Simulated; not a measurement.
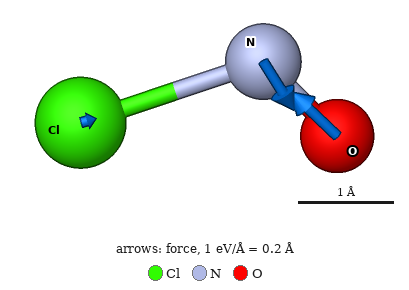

Starting geometry of NOCl with the computed forces as blue arrows. A ball-and-stick model, seen from a free direction.

The start comes from GFN2-xTB.

Theory: RKS PBE0-D4/def2-TZVP.

Input
```yaml
crystal:
  periodic: [false, false, false]
  atoms:
    - {symbol: Cl, position_ang: [-0.537724, -0.961291, 0.000000]}
    - {symbol: N, position_ang: [0.000000, 0.997037, 0.000000]}
    - {symbol: O, position_ang: [1.142664, 1.170335, 0.000000]}
basis:
  gaussian: {orbitals: def2-TZVP}
hamiltonian: {xc: pbe0, dispersion: d4}
relax: {f_tol: 0.005, max_steps: 150}
```

Launched with:
```bash
dft run in.yaml --threads 2 --pin off --events-out ev --progress --plain --max-ram 20480MiB --backend cpu
```

Q: What follows when this structure is relaxed?

A: It isn't relaxed: the largest force vector, on O3, is 3.62 eV/Å. The final displacements follow the starting forces only in part (cosine between the two patterns 0.47). After 4 geometry steps the energy has fallen by 0.096 eV. Largest force component: 3.6 eV/Å at the start, 0.00095 eV/Å at the end. Cl1 moves most after the best rigid fit: 0.063 Å. By element the largest moves are Cl 0.063 Å, O 0.041 Å, N 0.027 Å. Some distances before and after: Cl1–N2 2.031 → 1.944 Å, N2–O3 1.156 → 1.127 Å.

Cost: a run of the PBE0-D4/def2-TZVP relaxation behind this (3 atoms in its input) took 4.4 s (wall time) on 2 threads of AMD EPYC 7R13. The host was shared, and the program was a development build.
